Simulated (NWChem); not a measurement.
# Run report: CH4FSSi (charge −1), energy and gradient calculation

System: CH4FSSi, charge −1, SMILES CS[SiH-]F.
Method: HF/def2-SVP, RHF (NWChem 7.3.0).

The geometry comes from this level: GFN2-xTB.

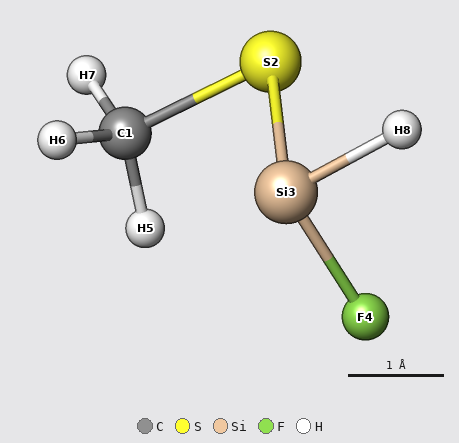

*The input geometry (ball-and-stick view, seen at a tilt; atoms are numbered from 1 in the order of the input).*

Bond lengths as drawn: C–H 1.09 Å, C–S 1.81 Å, F–Si 1.69 Å, H–Si 1.48 Å and S–Si 2.25 Å.

Input file
```python
from ase import Atoms
from ase.calculators.nwchem import NWChem

mol = Atoms(['C', 'S', 'Si', 'F', 'H', 'H', 'H', 'H'], positions=[
    [0.738930, 1.048240, -0.427030],
    [0.557010, 0.058970, 1.074930],
    [-1.347520, -0.916940, 0.382800],
    [-0.742220, -2.239010, -0.487340],
    [0.991060, 0.395080, -1.263630],
    [-0.199700, 1.560870, -0.643540],
    [1.541430, 1.772110, -0.278520],
    [-1.538990, -1.679330, 1.642320],
])

calc = NWChem(
    label='job',
    theory='scf',
    memory='2200 mb',
    basis='def2-SVP',
    basispar='spherical bse',
    charge=-1,
    scf={'nopen': '0', 'rhf': None, 'thresh': '1e-08', 'maxiter': '80'},
)
mol.calc = calc

forces = mol.get_forces()
print("Total energy (eV):", round(mol.get_potential_energy(), 6))
print("forces (eV/A):")
for s, f in zip(mol.symbols, forces):
    print(f"{s:2s} {f[0]:10.5f} {f[1]:10.5f} {f[2]:10.5f}")
print("dipole (e A):", mol.get_dipole_moment().round(4))
```

File job.nwi
```
title "job"

permanent_dir job

scratch_dir job

start job

geometry units angstrom nocenter noautosym noautoz
  C  7.3892999999999998e-01 1.0482400000000001e+00 -4.2703000000000002e-01
  S  5.5701000000000001e-01 5.8970000000000002e-02 1.0749299999999999e+00
  Si -1.3475200000000001e+00 -9.1693999999999998e-01 3.8279999999999997e-01
  F  -7.4221999999999999e-01 -2.2390099999999999e+00 -4.8734000000000000e-01
  H  9.9106000000000005e-01 3.9507999999999999e-01 -1.2636300000000000e+00
  H  -1.9969999999999999e-01 1.5608700000000000e+00 -6.4354000000000000e-01
  H  1.5414300000000001e+00 1.7721100000000001e+00 -2.7851999999999999e-01
  H  -1.5389900000000001e+00 -1.6793300000000000e+00 1.6423200000000000e+00
end

charge -1

memory 2200 mb

basis spherical bse noprint
   * library def2-SVP
end

scf
  nopen 0
  rhf
  thresh 1e-08
  maxiter 80
end

task scf gradient
```

Hardware: 1 thread of Intel Xeon (Granite Rapids), 16 GiB of memory available, shared host.

Run as:
```bash
export ASE_NWCHEM_COMMAND="nwchem PREFIX.nwi > PREFIX.nwo"
python run.py
```

Output
```
Total energy (eV): -22471.93689
forces (eV/A):
C     0.25480    0.19355   -0.02864
S     0.00072   -0.15535    0.23829
Si   -0.32823   -0.24595   -0.64699
F     0.03013    0.10840   -0.13041
H     0.02108    0.16794   -0.09266
H     0.14064    0.07667   -0.10146
H     0.02715    0.11040   -0.14594
H    -0.14630   -0.25567    0.90781
dipole (e A): [ 0.6927  0.9477 -0.4851]
```

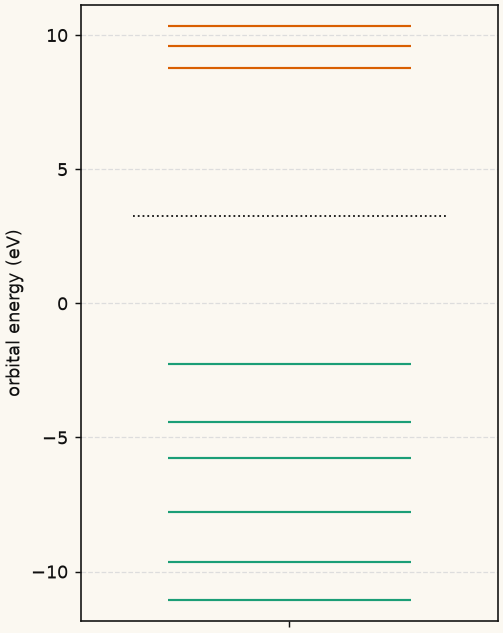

*Orbital energies near the frontier; the dotted line parts filled from empty levels, and levels within 0.02 eV of each other stand side by side.*

Highest filled −2.26 eV, lowest empty 8.78 eV, 11.04 eV apart.

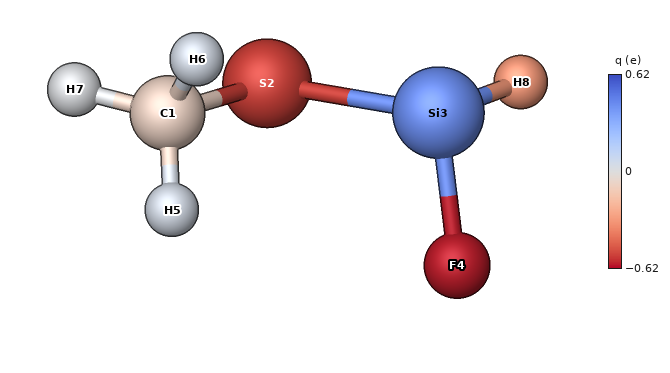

*Mulliken charges, as the colour of each atom (ball-and-stick view, seen at a tilt; atoms are numbered from 1 in the order of the input).*

By element: C −0.08, S −0.53, Si +0.42, F −0.59 and H −0.31 to +0.04 e.

Results in brief

- outcome: converged
- total energy: −825.828455 hartree
- basis functions: 84
- largest force: 0.954 eV/Å
- HOMO: −2.26 eV
- LUMO: 8.78 eV
- wall time: 11 s
- peak memory: 0.1 GiB
